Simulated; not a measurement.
Geometry relaxation of Y18Mg (part 3 of 3)

Continued. System: Y18Mg (slab, 19 atoms in the cell). Method: DFT PBE-D3(BJ), scalar-relativistic, plane waves, PAW, no spin polarisation; cutoff 420 eV, 3×2×1 k-mesh, Fermi–Dirac smearing of 0.15 eV. The input holds or restrains some coordinates. It belongs to a series of runs on one base structure; here: end point A relaxed.

Geometry of the input (Å; fractional positions):
```
7.3000  0.0000  0.0000
5.4750  9.4830  0.0000
0.0000  0.0000  16.7341
Y  0.0000  0.0000  0.0598
Y  0.5000  0.0000  0.0598
Y  -0.0000  0.3333  0.0598
Y  0.5000  0.3333  0.0598
Y  -0.0000  0.6667  0.0598
Y  0.5000  0.6667  0.0598
Y  -0.1667  0.2222  0.2311
Y  0.3333  0.2222  0.2311
Y  -0.1667  0.5556  0.2311
Y  0.3333  0.5556  0.2311
Y  -0.1667  0.8889  0.2311
Y  0.3333  0.8889  0.2311
Y  0.0000  0.0000  0.4024
Y  0.5000  0.0000  0.4024
Y  -0.0000  0.3333  0.4024
Y  0.5000  0.3333  0.4024
Y  -0.0000  0.6667  0.4024
Y  0.5000  0.6667  0.4024
Mg 0.7584  0.4865  0.5775
```

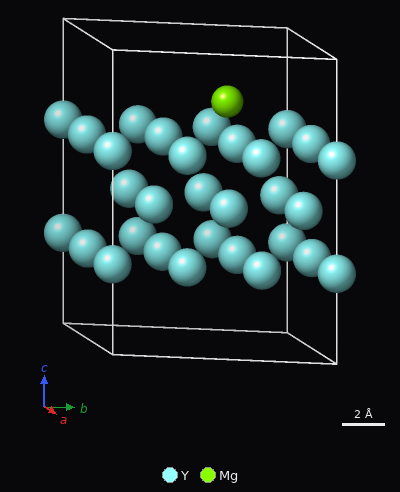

Fig. 1: The geometry at step 10 of the log (spheres-only view of the cell of the calculation, with the vacuum cut short, seen slightly off an axis).

Trajectory as extended XYZ, continued:
```
19
Lattice="7.3000 0.0000 0.0000 5.4750 9.4830 0.0000 0.0000 0.0000 16.7341" Properties=species:S:1:pos:R:3:forces:R:3 step=5 energy=-71197.05936
Y     0.0000    0.0000    1.0000   -0.0275  -0.0086   0.0231
Y     3.6500    0.0000    1.0000    0.0237  -0.0125   0.0283
Y     1.8250    3.1610    1.0000    0.0267  -0.0317   0.0202
Y     5.4750    3.1610    1.0000   -0.0064   0.0110  -0.0232
Y     3.6500    6.3220    1.0000    0.0013   0.0176  -0.0314
Y     7.3000    6.3220    1.0000   -0.0214   0.0138   0.0179
Y    -0.0199    2.1018    3.7625   -0.0022   0.0009   0.0007
Y     3.6898    2.0952    3.7714    0.0052   0.0027   0.0035
Y     1.8302    5.2761    3.7372   -0.0091   0.0009  -0.0039
Y     5.4410    5.2520    3.7751    0.0018   0.0046   0.0026
Y     3.6514    8.4057    3.8038    0.0058  -0.0100   0.0058
Y     7.3021    8.4679    3.7662   -0.0010   0.0009   0.0000
Y    -0.0068    0.0154    6.5766   -0.0036  -0.0065  -0.0082
Y     3.6504   -0.0113    6.5885    0.0040   0.0024   0.0031
Y     1.8305    3.1563    6.4242    0.0085  -0.0122  -0.0026
Y     5.5619    3.2086    6.6550    0.0004  -0.0015  -0.0005
Y     3.5717    6.2651    6.6418   -0.0047  -0.0066   0.0109
Y     7.2949    6.3248    6.4310   -0.0210   0.0130  -0.0130
Mg    8.2558    4.7475    9.0174    0.0195   0.0219  -0.0332
19
Lattice="7.3000 0.0000 0.0000 5.4750 9.4830 0.0000 0.0000 0.0000 16.7341" Properties=species:S:1:pos:R:3:forces:R:3 step=6 energy=-71197.06314
Y     0.0000    0.0000    1.0000   -0.0303  -0.0084   0.0222
Y     3.6500    0.0000    1.0000    0.0255  -0.0125   0.0264
Y     1.8250    3.1610    1.0000    0.0278  -0.0340   0.0192
Y     5.4750    3.1610    1.0000   -0.0070   0.0114  -0.0261
Y     3.6500    6.3220    1.0000   -0.0018   0.0168  -0.0361
Y     7.3000    6.3220    1.0000   -0.0236   0.0143   0.0166
Y    -0.0213    2.1019    3.7614   -0.0023   0.0006  -0.0004
Y     3.6909    2.0944    3.7718    0.0031   0.0004  -0.0001
Y     1.8276    5.2752    3.7354   -0.0076   0.0012  -0.0022
Y     5.4375    5.2513    3.7732    0.0033   0.0026   0.0010
Y     3.6505    8.4029    3.8045    0.0056  -0.0046   0.0035
Y     7.3018    8.4707    3.7639   -0.0020   0.0005  -0.0008
Y    -0.0092    0.0149    6.5743   -0.0025  -0.0063  -0.0094
Y     3.6491   -0.0138    6.5907    0.0027  -0.0011   0.0033
Y     1.8303    3.1530    6.4211    0.0070  -0.0050   0.0056
Y     5.5631    3.2103    6.6545   -0.0102  -0.0023   0.0071
Y     3.5652    6.2618    6.6426   -0.0006  -0.0013  -0.0065
Y     7.2879    6.3294    6.4204   -0.0094   0.0045   0.0048
Mg    8.3340    4.8061    9.0025    0.0225   0.0232  -0.0281
19
Lattice="7.3000 0.0000 0.0000 5.4750 9.4830 0.0000 0.0000 0.0000 16.7341" Properties=species:S:1:pos:R:3:forces:R:3 step=7 energy=-71197.06961
Y     0.0000    0.0000    1.0000   -0.0337  -0.0066   0.0218
Y     3.6500    0.0000    1.0000    0.0278  -0.0128   0.0239
Y     1.8250    3.1610    1.0000    0.0277  -0.0376   0.0189
Y     5.4750    3.1610    1.0000   -0.0080   0.0111  -0.0288
Y     3.6500    6.3220    1.0000   -0.0065   0.0143  -0.0410
Y     7.3000    6.3220    1.0000   -0.0276   0.0147   0.0131
Y    -0.0245    2.1023    3.7608   -0.0008  -0.0005  -0.0014
Y     3.6916    2.0930    3.7732   -0.0019  -0.0012  -0.0028
Y     1.8219    5.2734    3.7334   -0.0021   0.0007   0.0015
Y     5.4338    5.2497    3.7708    0.0042  -0.0018   0.0007
Y     3.6497    8.3993    3.8043    0.0013   0.0047  -0.0019
Y     7.3010    8.4733    3.7611   -0.0029  -0.0023   0.0020
Y    -0.0136    0.0122    6.5685   -0.0022  -0.0018  -0.0066
Y     3.6466   -0.0193    6.5947    0.0019  -0.0109   0.0041
Y     1.8290    3.1477    6.4204    0.0014   0.0099   0.0219
Y     5.5589    3.2106    6.6578   -0.0248  -0.0029   0.0083
Y     3.5564    6.2577    6.6362    0.0176   0.0146  -0.0436
Y     7.2771    6.3343    6.4116    0.0056  -0.0045   0.0110
Mg    8.4848    4.9206    8.9770    0.0232   0.0129  -0.0011
19
Lattice="7.3000 0.0000 0.0000 5.4750 9.4830 0.0000 0.0000 0.0000 16.7341" Properties=species:S:1:pos:R:3:forces:R:3 step=9 energy=-71197.08558
Y     0.0000    0.0000    1.0000   -0.0227   0.0055   0.0209
Y     3.6500    0.0000    1.0000    0.0145  -0.0071   0.0183
Y     1.8250    3.1610    1.0000    0.0172  -0.0383   0.0117
Y     5.4750    3.1610    1.0000   -0.0116  -0.0018  -0.0196
Y     3.6500    6.3220    1.0000   -0.0028   0.0107  -0.0422
Y     7.3000    6.3220    1.0000   -0.0225   0.0143  -0.0026
Y    -0.0256    2.1067    3.7678   -0.0004   0.0003   0.0012
Y     3.6777    2.0931    3.7821   -0.0007   0.0002   0.0004
Y     1.8207    5.2685    3.7303   -0.0025  -0.0003   0.0034
Y     5.4477    5.2448    3.7638    0.0050   0.0012  -0.0011
Y     3.6474    8.4154    3.7870    0.0002   0.0021  -0.0033
Y     7.2965    8.4638    3.7663   -0.0007  -0.0024   0.0005
Y    -0.0185    0.0105    6.5572   -0.0002   0.0011   0.0031
Y     3.6463   -0.0395    6.6034    0.0018  -0.0002  -0.0017
Y     1.8194    3.1603    6.4551    0.0010   0.0154   0.0220
Y     5.5135    3.2041    6.6619   -0.0157  -0.0042  -0.0063
Y     3.5858    6.2806    6.5523    0.0078   0.0046  -0.0138
Y     7.2877    6.3220    6.4306    0.0125  -0.0091   0.0224
Mg    8.8182    5.1395    8.9873    0.0201   0.0080  -0.0134
19
Lattice="7.3000 0.0000 0.0000 5.4750 9.4830 0.0000 0.0000 0.0000 16.7341" Properties=species:S:1:pos:R:3:forces:R:3 step=10 energy=-71197.09006
Y     0.0000    0.0000    1.0000   -0.0128   0.0124   0.0238
Y     3.6500    0.0000    1.0000    0.0065  -0.0028   0.0194
Y     1.8250    3.1610    1.0000    0.0101  -0.0351   0.0118
Y     5.4750    3.1610    1.0000   -0.0111  -0.0079  -0.0080
Y     3.6500    6.3220    1.0000    0.0011   0.0080  -0.0342
Y     7.3000    6.3220    1.0000   -0.0153   0.0147  -0.0089
Y    -0.0236    2.1096    3.7741    0.0014  -0.0009   0.0014
Y     3.6697    2.0954    3.7874   -0.0014  -0.0001   0.0001
Y     1.8217    5.2670    3.7333    0.0024   0.0012  -0.0048
Y     5.4611    5.2454    3.7616    0.0023  -0.0020  -0.0039
Y     3.6482    8.4267    3.7771   -0.0005   0.0046   0.0000
Y     7.2954    8.4561    3.7727   -0.0008  -0.0020   0.0019
Y    -0.0170    0.0122    6.5577   -0.0009  -0.0007   0.0019
Y     3.6501   -0.0462    6.6063    0.0031  -0.0013  -0.0013
Y     1.8171    3.1740    6.4819    0.0037  -0.0152  -0.0255
Y     5.4866    3.1998    6.6582    0.0014   0.0055  -0.0020
Y     3.6108    6.2972    6.5075    0.0030   0.0020  -0.0117
Y     7.3034    6.3125    6.4566   -0.0112   0.0129  -0.0249
Mg    8.9863    5.2361    8.9660    0.0190   0.0067   0.0648
19
Lattice="7.3000 0.0000 0.0000 5.4750 9.4830 0.0000 0.0000 0.0000 16.7341" Properties=species:S:1:pos:R:3:forces:R:3 step=11 energy=-71197.09080
Y     0.0000    0.0000    1.0000   -0.0055   0.0179   0.0221
Y     3.6500    0.0000    1.0000    0.0018   0.0006   0.0159
Y     1.8250    3.1610    1.0000    0.0054  -0.0339   0.0106
Y     5.4750    3.1610    1.0000   -0.0095  -0.0144  -0.0050
Y     3.6500    6.3220    1.0000    0.0043   0.0086  -0.0355
Y     7.3000    6.3220    1.0000   -0.0093   0.0159  -0.0200
Y    -0.0215    2.1119    3.7778    0.0007  -0.0041  -0.0041
Y     3.6657    2.0971    3.7904   -0.0001  -0.0040  -0.0067
Y     1.8230    5.2667    3.7318    0.0049   0.0007  -0.0093
Y     5.4715    5.2457    3.7559   -0.0042  -0.0030   0.0019
Y     3.6490    8.4353    3.7696    0.0008   0.0015   0.0029
Y     7.2958    8.4505    3.7754   -0.0033   0.0085   0.0018
Y    -0.0160    0.0127    6.5574    0.0019  -0.0011   0.0004
Y     3.6546   -0.0517    6.6075    0.0002   0.0043  -0.0039
Y     1.8180    3.1835    6.4921    0.0039   0.0121   0.0410
Y     5.4696    3.2005    6.6511    0.0006  -0.0015  -0.0021
Y     3.6248    6.3059    6.4743    0.0159   0.0091  -0.0159
Y     7.3144    6.3089    6.4676    0.0143  -0.0030   0.0475
Mg    9.1513    5.3283    9.0053   -0.0226  -0.0142  -0.0415
19
Lattice="7.3000 0.0000 0.0000 5.4750 9.4830 0.0000 0.0000 0.0000 16.7341" Properties=species:S:1:pos:R:3:forces:R:3 step=13 energy=-71197.09200
Y     0.0000    0.0000    1.0000   -0.0044   0.0175   0.0228
Y     3.6500    0.0000    1.0000    0.0025   0.0001   0.0179
Y     1.8250    3.1610    1.0000    0.0068  -0.0322   0.0099
Y     5.4750    3.1610    1.0000   -0.0076  -0.0124  -0.0043
Y     3.6500    6.3220    1.0000    0.0069   0.0091  -0.0327
Y     7.3000    6.3220    1.0000   -0.0083   0.0174  -0.0173
Y    -0.0191    2.1117    3.7774    0.0003  -0.0003  -0.0004
Y     3.6678    2.0982    3.7889    0.0003  -0.0006  -0.0008
Y     1.8253    5.2681    3.7325    0.0007   0.0003  -0.0017
Y     5.4733    5.2467    3.7578   -0.0003  -0.0003   0.0010
Y     3.6509    8.4364    3.7704    0.0002   0.0007   0.0001
Y     7.2967    8.4522    3.7771    0.0001   0.0011   0.0006
Y    -0.0126    0.0144    6.5591    0.0008   0.0005   0.0003
Y     3.6580   -0.0466    6.6059    0.0005   0.0014  -0.0009
Y     1.8224    3.1837    6.4934    0.0011  -0.0003   0.0049
Y     5.4758    3.2027    6.6522    0.0011   0.0001   0.0002
Y     3.6298    6.3087    6.4765    0.0019   0.0015  -0.0009
Y     7.3187    6.3113    6.4747    0.0020   0.0000   0.0054
Mg    9.1279    5.3012    8.9929   -0.0045  -0.0036  -0.0041
19
Lattice="7.3000 0.0000 0.0000 5.4750 9.4830 0.0000 0.0000 0.0000 16.7341" Properties=species:S:1:pos:R:3:forces:R:3 step=14 energy=-71197.09207
Y     0.0000    0.0000    1.0000   -0.0045   0.0168   0.0237
Y     3.6500    0.0000    1.0000    0.0041  -0.0003   0.0189
Y     1.8250    3.1610    1.0000    0.0083  -0.0319   0.0106
Y     5.4750    3.1610    1.0000   -0.0066  -0.0107  -0.0041
Y     3.6500    6.3220    1.0000    0.0073   0.0093  -0.0319
Y     7.3000    6.3220    1.0000   -0.0084   0.0174  -0.0149
Y    -0.0183    2.1117    3.7771    0.0000  -0.0006  -0.0006
Y     3.6700    2.0985    3.7884   -0.0001  -0.0006  -0.0010
Y     1.8260    5.2686    3.7331    0.0016   0.0001  -0.0006
Y     5.4730    5.2474    3.7593   -0.0013  -0.0001  -0.0002
Y     3.6520    8.4356    3.7717    0.0001  -0.0010   0.0017
Y     7.2980    8.4532    3.7770   -0.0005   0.0014  -0.0003
Y    -0.0108    0.0150    6.5600    0.0000  -0.0002  -0.0007
Y     3.6595   -0.0444    6.6053    0.0000   0.0006   0.0000
Y     1.8245    3.1815    6.4906   -0.0001   0.0008   0.0004
Y     5.4809    3.2036    6.6538   -0.0001  -0.0010  -0.0003
Y     3.6287    6.3078    6.4841   -0.0005  -0.0005  -0.0013
Y     7.3192    6.3124    6.4733   -0.0002   0.0003   0.0018
Mg    9.1033    5.2817    8.9928    0.0007   0.0001  -0.0012
```

Key numbers:

```json
{"quantity": "outcome", "value": "converged under the restraints of the input"}
{"quantity": "electrons treated", "value": "208"}
{"quantity": "free energy", "value": "−71197.0921 eV"}
{"quantity": "Fermi energy", "value": "3.465 eV"}
{"quantity": "final volume", "value": "1158.43 Å³"}
{"quantity": "largest force (length of the vector) at the end, held atoms and coordinates included", "value": "0.035 eV/Å"}
{"quantity": "hardware", "value": "4 threads of AMD EPYC (Zen 5), 16 GiB of memory available, shared host"}
{"quantity": "wall time", "value": "76 s (CPU time 3.9 min)"}
{"quantity": "peak memory", "value": "2.9 GiB"}
```
